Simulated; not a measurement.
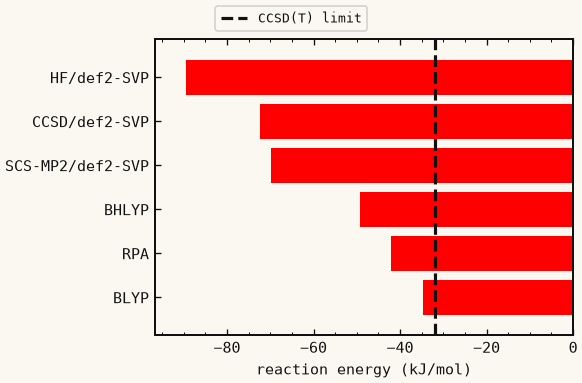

Electronic reaction energy of CH₃F₂NS (NC(F)(F)S) + H₂O (O) → CH₃F₂NO (NC(O)(F)F) + H₂S (S) (SMILES in brackets) at several levels (functionals in def2-TZVPP unless a basis is named), isolated molecules at PBE0-D4 triple-zeta geometries, minima by their frequencies, no zero-point or thermal terms. The line is frozen-core CCSD(T) at the basis limit (MP2 extrapolated from triple and quadruple zeta, plus CCSD(T) less MP2 in a smaller set). RPA holds a correlation term that converges slowly with the basis, so part of the distance to the limit is basis error. The distance of HF/def2-SVP, CCSD/def2-SVP and SCS-MP2/def2-SVP to the limit includes basis error. The limit lies 9.7 kJ/mol from CCSD(T)/def2-TZVPP, so the line itself is uncertain by a part of that.

> Which level comes closest to the line (CCSD(T) limit), and which misses most?

Closest BLYP (−34.6 kJ/mol), against −31.9 kJ/mol; farthest HF/def2-SVP (−89.5 kJ/mol).

> What range do the values span, the line included?

From −89.5 kJ/mol (HF/def2-SVP) to −31.9 kJ/mol (CCSD(T) limit).
